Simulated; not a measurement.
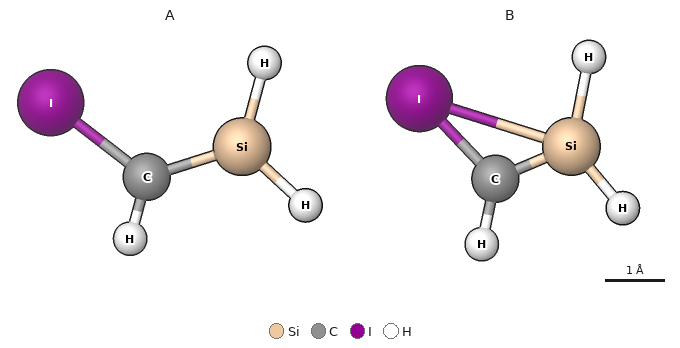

Two geometries of CH₃ISi, drawn at one scale. One is the start of a relaxation, the other its converged end. Style: ball-and-stick. Shown face on.

Computed with RKS PBE-D4/def2-SVP. Set-up: force threshold 0.03 eV/Å; at most 250 steps.

Question: Which geometry has the lower energy?

Answer: Structure A is the relaxed one. The energy falls by 354.1 kJ/mol in 7 geometry steps. Largest force component: 15 eV/Å at the start, 0.0024 eV/Å at the end. The I atom moves most after the best rigid fit: 0.50 Å. By element the largest moves are I 0.50 Å, H 0.40 Å, Si 0.19 Å, C 0.15 Å. Among the contacts that change: I–Si 2.762 → 3.403 Å, C–Si 1.428 → 1.731 Å, C–I 1.910 → 2.100 Å, H–Si 1.389 → 1.495 Å. Among the angles between lasting bonds that change: Si–C–I 110.8° → 125.0°, C–Si–H 107.2° → 120.0°, I–C–H 124.6° → 112.5°. Cost: 8 s on 2 threads of Intel Xeon Platinum 8223CL @ 3.00GHz, on a shared host.
